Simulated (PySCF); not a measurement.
Input file:

```
{"job": {"kind": "uv", "xc": "PBE0", "basis": "def2-SVPD", "nstates": 8, "ntriplets": 3}, "charge": 0, "multiplicity": 1}
O      2.868550     0.148546    -0.894237
Si     2.041371    -0.061992     0.489060
C      0.169736    -0.006938     0.190505
C     -0.423916     1.083642    -0.441478
C     -1.795669     1.101116    -0.630637
N     -2.595669     0.121961    -0.242164
C     -2.043647    -0.919667     0.356687
C     -0.683488    -1.029519     0.595585
H      2.750600    -0.406686    -1.660534
H      2.353278    -1.357501     1.097467
H      2.476398     1.091239     1.263479
H      0.181672     1.910431    -0.782777
H     -2.284753     1.938258    -1.113458
H     -2.730045    -1.701589     0.657550
H     -0.288832    -1.903310     1.093040
```

Command:

```sh
OMP_NUM_THREADS=1 python probes_run.py task.json out
```

Geometry: GFN2-xTB.

The calculation used PBE0/def2-SVPD, SCF density, gas phase (PySCF).

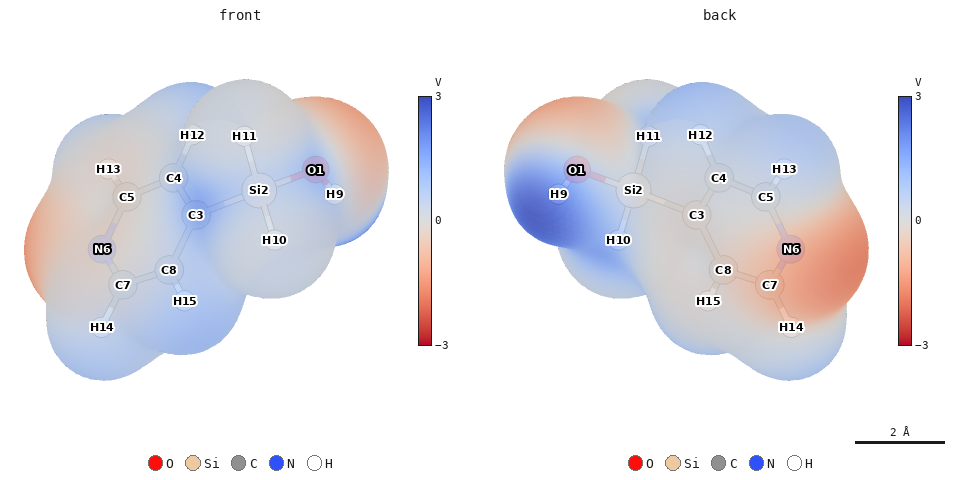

C5H7NOSi (SMILES O[SiH2]c1ccncc1). The electrostatic potential painted on the density surface at 0.002 e/bohr³, seen from the front and from behind; the colour scale runs from red (negative) to blue (positive).

Q: Describe the electrostatic potential map.

A: The most negative region (about −1.7 V) lies over N6, the most positive (about +2.7 V) over H9. N6 is a likely acceptor of a hydrogen bond.

Time and hardware: the TDDFT PBE0/def2-SVPD run behind this (15 atoms in its input) took 47 s of wall time on one thread of Arm Neoverse V1, with a peak memory of 0.88 GiB. The host was shared with other jobs.
